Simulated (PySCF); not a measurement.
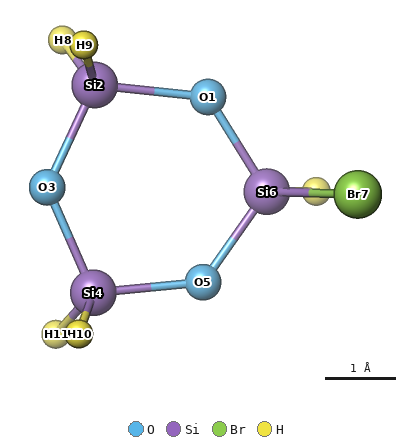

Figure 1. The structure as given in the input (ball-and-stick view, seen at a tilt; atoms are numbered from 1 in the order of the input). Bond lengths as drawn: Br–Si 2.17 Å, H–Si 1.43 to 1.45 Å and O–Si 1.60 to 1.66 Å.

# Geometry relaxation of Si3H5BrO3

- system: Si3H5BrO3
- method: PBE0-D3(BJ)/def2-SVP geometry optimisation, gas phase (PySCF 2.14.0)

Log
```
step   0  E = -3669.95677780  max force = 0.036343
step   1  E = -3669.97321931  max force = 0.010997
step   2  E = -3669.97391592  max force = 0.003131
step   3  E = -3669.97404740  max force = 0.001015
step   4  E = -3669.97408494  max force = 0.000936
step   5  E = -3669.97416960  max force = 0.001656
step   6  E = -3669.97423190  max force = 0.001751
step   7  E = -3669.97429371  max force = 0.001391
step   8  E = -3669.97431566  max force = 0.000605
step   9  E = -3669.97431922  max force = 0.000176
optimisation converged
```

Trajectory as extended XYZ (Å, eV, eV/Å), 10 frames, from step=0 to step=9
```
12
Properties=species:S:1:pos:R:3:forces:R:3 step=0 energy=-99864.61056
O     0.2850   -1.5096    0.1663   -0.6538  -0.4049   0.2521
Si   -1.3061   -1.0917    0.3919    0.5111  -0.1478   0.2240
O    -1.4449    0.5276    0.2967   -0.0019   0.8446  -0.0499
Si   -0.3192    1.7066   -0.0287   -1.8689   0.3265   0.3831
O     1.1079    1.0026   -0.2250    1.2089   0.6672  -0.0756
Si    1.5268   -0.5404   -0.1724    1.5400  -1.2340  -0.0730
Br    2.1934   -1.0718   -2.1717    0.4309  -0.2125  -0.6757
H    -1.5775   -1.4641    1.7569   -0.5866  -0.5065   0.7123
H    -2.0284   -1.6431   -0.7101   -0.8528  -0.7098  -0.6212
H    -0.7011    2.2654   -1.3063   -0.2017   0.7454  -0.5055
H    -0.2421    2.5248    1.1714   -0.0337   0.7007   0.2545
H     2.5446   -0.7337    0.8481    0.5084  -0.0690   0.1749
12
Properties=species:S:1:pos:R:3:forces:R:3 step=1 energy=-99865.05795
O     0.2848   -1.5040    0.1684   -0.0956   0.0938   0.0672
Si   -1.3300   -1.1182    0.4068    0.5655   0.3348  -0.0308
O    -1.4525    0.5375    0.3014    0.0001   0.0145  -0.0108
Si   -0.3540    1.7479   -0.0224   -0.1559  -0.4457   0.0642
O     1.1200    1.0019   -0.2229    0.1575   0.0939   0.0742
Si    1.6019   -0.5736   -0.1898   -0.2337  -0.0825  -0.0511
Br    2.3273   -1.1228   -2.1990    0.0782  -0.0369  -0.0545
H    -1.6902   -1.5415    1.7726   -0.1701  -0.1276   0.1089
H    -2.1211   -1.7306   -0.6691   -0.2268  -0.1805  -0.1075
H    -0.7306    2.4056   -1.2884   -0.0319   0.1987  -0.0643
H    -0.2793    2.6455    1.1505   -0.0024   0.1638  -0.0068
H     2.6626   -0.7755    0.8085    0.1151  -0.0263   0.0114
12
Properties=species:S:1:pos:R:3:forces:R:3 step=2 energy=-99865.07691
O     0.2888   -1.5006    0.1755   -0.0771   0.0748   0.0580
Si   -1.3238   -1.1180    0.4084    0.1610   0.0350  -0.0331
O    -1.4564    0.5350    0.2981    0.0285   0.0234  -0.0247
Si   -0.3575    1.7431   -0.0221   -0.0739  -0.1194   0.0011
O     1.1247    1.0057   -0.2174    0.0581   0.0243   0.0586
Si    1.6038   -0.5727   -0.1918   -0.0284  -0.0417  -0.0308
Br    2.3403   -1.1288   -2.1998    0.0122  -0.0084  -0.0009
H    -1.7154   -1.5529    1.7720   -0.0450  -0.0353  -0.0209
H    -2.1308   -1.7525   -0.6618   -0.0368  -0.0317   0.0287
H    -0.7282    2.4314   -1.2828   -0.0074   0.0429   0.0229
H    -0.2867    2.6611    1.1417   -0.0055   0.0423  -0.0295
H     2.6801   -0.7786    0.7965    0.0142  -0.0063  -0.0293
12
Properties=species:S:1:pos:R:3:forces:R:3 step=3 energy=-99865.08049
O     0.2923   -1.4949    0.1862   -0.0136   0.0363   0.0515
Si   -1.3196   -1.1189    0.4083   -0.0147  -0.0499  -0.0197
O    -1.4577    0.5326    0.2904    0.0169   0.0097  -0.0211
Si   -0.3593    1.7404   -0.0220   -0.0154   0.0137  -0.0178
O     1.1293    1.0095   -0.2074    0.0093  -0.0008   0.0522
Si    1.6069   -0.5705   -0.1896    0.0149  -0.0086  -0.0445
Br    2.3363   -1.1297   -2.2003   -0.0102   0.0018   0.0032
H    -1.7327   -1.5585    1.7652    0.0055   0.0002  -0.0118
H    -2.1277   -1.7691   -0.6547    0.0095   0.0127   0.0155
H    -0.7239    2.4424   -1.2781   -0.0030  -0.0106   0.0063
H    -0.2993    2.6705    1.1336    0.0029  -0.0037  -0.0045
H     2.6941   -0.7817    0.7851   -0.0022  -0.0006  -0.0095
12
Properties=species:S:1:pos:R:3:forces:R:3 step=4 energy=-99865.08151
O     0.2957   -1.4906    0.1969    0.0179   0.0082   0.0481
Si   -1.3177   -1.1209    0.4079   -0.0478  -0.0409  -0.0122
O    -1.4581    0.5299    0.2821    0.0026   0.0023  -0.0167
Si   -0.3605    1.7395   -0.0228    0.0010   0.0350  -0.0185
O     1.1320    1.0124   -0.1973    0.0024  -0.0032   0.0454
Si    1.6092   -0.5679   -0.1863    0.0064   0.0025  -0.0420
Br    2.3244   -1.1262   -2.2025   -0.0107   0.0033  -0.0007
H    -1.7407   -1.5582    1.7624    0.0154   0.0064  -0.0023
H    -2.1202   -1.7790   -0.6540    0.0130   0.0166   0.0011
H    -0.7187    2.4428   -1.2798   -0.0023  -0.0187  -0.0022
H    -0.3101    2.6727    1.1308    0.0047  -0.0119   0.0029
H     2.7036   -0.7823    0.7792   -0.0026   0.0004  -0.0028
12
Properties=species:S:1:pos:R:3:forces:R:3 step=5 energy=-99865.08381
O     0.3082   -1.4784    0.2358    0.0768  -0.0629   0.0397
Si   -1.3115   -1.1278    0.4076   -0.0851   0.0136  -0.0019
O    -1.4598    0.5204    0.2528   -0.0332  -0.0172  -0.0033
Si   -0.3645    1.7369   -0.0268    0.0298   0.0502  -0.0138
O     1.1388    1.0214   -0.1619   -0.0020  -0.0004   0.0203
Si    1.6156   -0.5592   -0.1743   -0.0240   0.0246  -0.0239
Br    2.2774   -1.1103   -2.2106   -0.0054   0.0047  -0.0112
H    -1.7615   -1.5523    1.7569    0.0258   0.0129   0.0154
H    -2.0902   -1.8087   -0.6563    0.0126   0.0143  -0.0256
H    -0.6995    2.4372   -1.2914   -0.0012  -0.0229  -0.0155
H    -0.3468    2.6754    1.1233    0.0053  -0.0180   0.0123
H     2.7327   -0.7823    0.7615    0.0008   0.0011   0.0074
12
Properties=species:S:1:pos:R:3:forces:R:3 step=6 energy=-99865.08551
O     0.3195   -1.4711    0.2721    0.0812  -0.0900   0.0308
Si   -1.3060   -1.1331    0.4084   -0.0719   0.0509  -0.0030
O    -1.4612    0.5124    0.2270   -0.0432  -0.0263   0.0062
Si   -0.3678    1.7349   -0.0316    0.0341   0.0354  -0.0080
O     1.1430    1.0281   -0.1311    0.0005   0.0078   0.0018
Si    1.6189   -0.5522   -0.1631   -0.0338   0.0270  -0.0056
Br    2.2322   -1.0945   -2.2175   -0.0012   0.0044  -0.0150
H    -1.7752   -1.5431    1.7552    0.0204   0.0104   0.0181
H    -2.0609   -1.8314   -0.6607    0.0079   0.0064  -0.0283
H    -0.6814    2.4273   -1.3057   -0.0003  -0.0145  -0.0156
H    -0.3779    2.6756    1.1166    0.0030  -0.0122   0.0103
H     2.7556   -0.7808    0.7468    0.0035   0.0006   0.0083
12
Properties=species:S:1:pos:R:3:forces:R:3 step=7 energy=-99865.08719
O     0.3310   -1.4683    0.3112    0.0447  -0.0715   0.0148
Si   -1.3004   -1.1367    0.4105   -0.0282   0.0595  -0.0071
O    -1.4626    0.5052    0.2019   -0.0267  -0.0237   0.0133
Si   -0.3699    1.7333   -0.0377    0.0210   0.0050  -0.0055
O     1.1460    1.0333   -0.1009    0.0022   0.0138  -0.0070
Si    1.6196   -0.5471   -0.1510   -0.0223   0.0154   0.0081
Br    2.1822   -1.0774   -2.2243   -0.0004   0.0024  -0.0111
H    -1.7861   -1.5298    1.7563    0.0053   0.0030   0.0100
H    -2.0293   -1.8505   -0.6664    0.0011  -0.0028  -0.0142
H    -0.6614    2.4138   -1.3234    0.0004  -0.0001  -0.0067
H    -0.4069    2.6758    1.1082   -0.0004  -0.0007   0.0022
H     2.7765   -0.7795    0.7320    0.0032  -0.0004   0.0032
12
Properties=species:S:1:pos:R:3:forces:R:3 step=8 energy=-99865.08779
O     0.3353   -1.4710    0.3286    0.0102  -0.0265   0.0043
Si   -1.2983   -1.1362    0.4125   -0.0022   0.0311  -0.0071
O    -1.4626    0.5038    0.1932   -0.0032  -0.0115   0.0127
Si   -0.3691    1.7330   -0.0411    0.0069  -0.0070  -0.0064
O     1.1475    1.0338   -0.0897    0.0000   0.0068  -0.0017
Si    1.6182   -0.5472   -0.1455   -0.0060   0.0041   0.0047
Br    2.1576   -1.0709   -2.2276   -0.0008  -0.0005  -0.0049
H    -1.7900   -1.5214    1.7586   -0.0031  -0.0007   0.0016
H    -2.0167   -1.8554   -0.6683   -0.0015  -0.0039  -0.0008
H    -0.6515    2.4073   -1.3322    0.0005   0.0047   0.0003
H    -0.4157    2.6774    1.1028   -0.0013   0.0040  -0.0023
H     2.7842   -0.7809    0.7253    0.0007  -0.0006  -0.0004
12
Properties=species:S:1:pos:R:3:forces:R:3 step=9 energy=-99865.08788
O     0.3353   -1.4734    0.3332   -0.0025  -0.0015   0.0011
Si   -1.2983   -1.1345    0.4141    0.0021   0.0075  -0.0048
O    -1.4617    0.5050    0.1929    0.0059  -0.0026   0.0091
Si   -0.3670    1.7334   -0.0425    0.0007  -0.0046  -0.0053
O     1.1488    1.0326   -0.0882   -0.0014   0.0004   0.0022
Si    1.6169   -0.5493   -0.1445    0.0009  -0.0007  -0.0008
Br    2.1494   -1.0718   -2.2291   -0.0013  -0.0014  -0.0009
H    -1.7920   -1.5174    1.7602   -0.0032  -0.0005  -0.0010
H    -2.0155   -1.8546   -0.6672   -0.0011  -0.0014   0.0028
H    -0.6476    2.4062   -1.3350    0.0006   0.0024   0.0012
H    -0.4146    2.6797    1.0998   -0.0003   0.0030  -0.0025
H     2.7854   -0.7838    0.7228   -0.0004  -0.0005  -0.0012
```

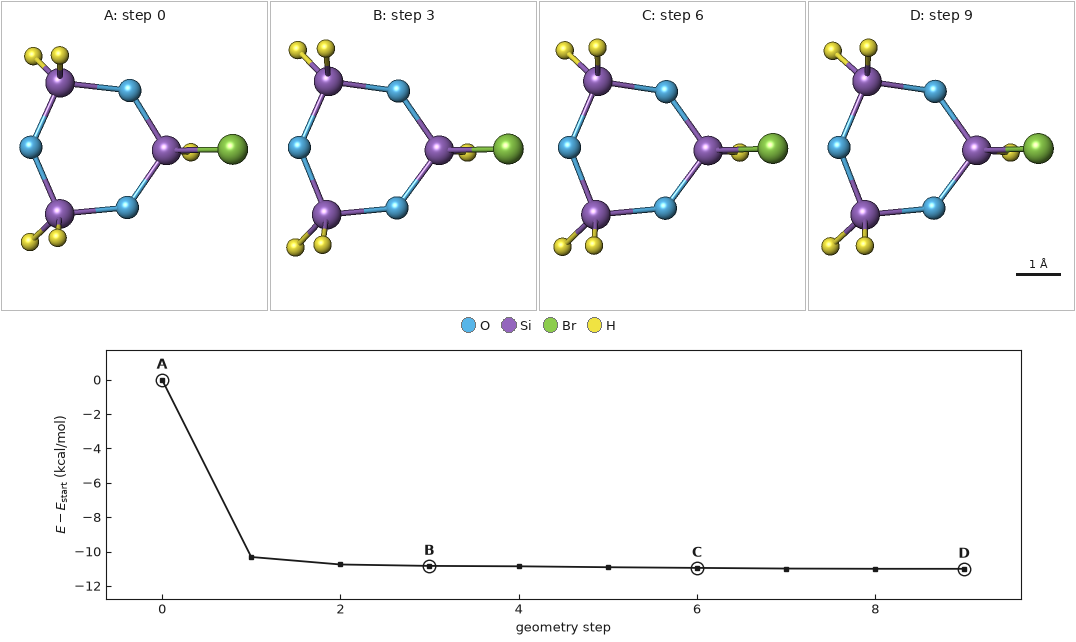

Figure 2. Frames of the relaxation (ball-and-stick view, seen on its broad side) above the curves, on which the letters mark them (steps are counted from 0).

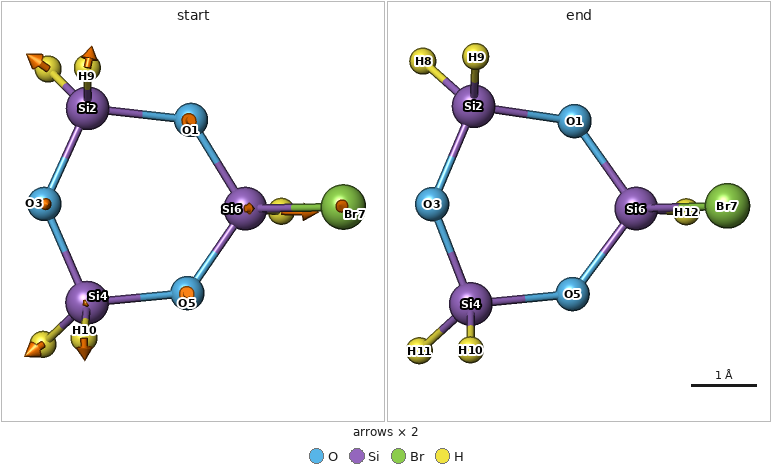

Figure 3. Before (left) and after (right) the relaxation, at one scale (ball-and-stick view, seen on its broad side). The orange arrows give the displacements, magnified 2 times. After 9 geometry steps the energy has fallen by 11.0 kcal/mol. Largest force component: 1.9 eV/Å at the start, 0.0091 eV/Å at the end. The largest move after the best rigid fit is that of H12, 0.30 Å. By element the largest moves are H 0.30 Å, O 0.15 Å, Br 0.11 Å, Si 0.09 Å. Among the contacts that change: Si4–O5 1.603 → 1.671 Å, Si2–H9 1.428 → 1.484 Å, O5–Si6 1.600 → 1.651 Å, Si2–H8 1.441 → 1.484 Å. Among the angles that change: H8–Si2–H9 122.4° → 112.0°, O1–Si6–O5 112.7° → 107.8°, Br7–Si6–H12 113.5° → 109.0°. (Atoms are counted from 1 in the order of the input.)

This output came from the following input.

Input
```
{"job": {"xc": "PBE0", "basis": "def2-SVP", "d3": "d3bj", "grid": 2, "kind": "geom", "shake": 0.01}, "charge": 0, "multiplicity": 1}
O      0.284959    -1.509585     0.166307
Si    -1.306057    -1.091706     0.391855
O     -1.444943     0.527599     0.296692
Si    -0.319219     1.706593    -0.028686
O      1.107924     1.002565    -0.225026
Si     1.526811    -0.540438    -0.172438
Br     2.193443    -1.071833    -2.171743
H     -1.577456    -1.464138     1.756941
H     -2.028346    -1.643133    -0.710136
H     -0.701139     2.265356    -1.306266
H     -0.242062     2.524813     1.171362
H      2.544576    -0.733678     0.848138
```

The first line tells a small driver script what to run in PySCF; the rest is the geometry in Å.

Launched with:
```bash
OMP_NUM_THREADS=1 python <driver script> task.json out
```

Key numbers

- outcome: converged
- total energy: −3669.974319 hartree
- dipole moment: 1.36 D
- point group: Cs
- hardware: 1 CPU thread, shared host
- wall time: 2.3 min
- peak memory: 0.8 GiB

Hardware used: one thread of Intel Xeon Platinum 8488C. The machine was shared with other jobs.
